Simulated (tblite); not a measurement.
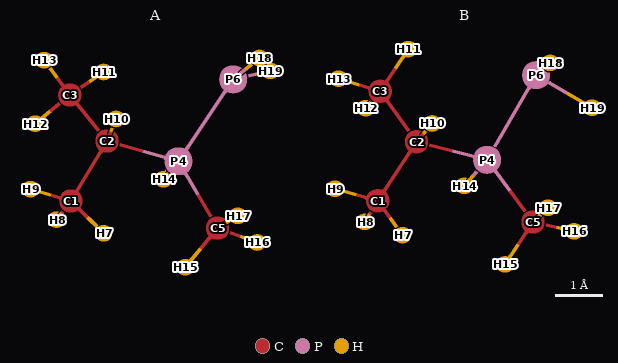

Two geometries of C$_{4}$H$_{13}$P$_{2}$ (charge +1), drawn at one scale. One is the start of a relaxation, the other its converged end. Style: ball-and-stick. Shown at a tilt.

Computed with GFN2-xTB geometry optimisation, gas phase (tblite 0.8.0). 

### Which geometry has the lower energy?

Structure B is the relaxed one. After 119 geometry steps the energy has fallen by 160.9 kJ/mol. The atom that moves furthest after the best rigid fit is H19 (0.95 Å). By element the largest moves are H 0.95 Å, P 0.53 Å, C 0.19 Å. Among the contacts that change: P4–P6 2.111 → 2.164 Å, P4–H14 1.414 → 1.385 Å, C3–H11 1.117 → 1.091 Å, C2–C3 1.503 → 1.527 Å. Among the angles between lasting bonds that change: P4–P6–H18 116.6° → 91.0°, P4–P6–H19 116.7° → 92.1°, H18–P6–H19 116.6° → 93.1°. Groups turn about C2–C3 by about 35°.
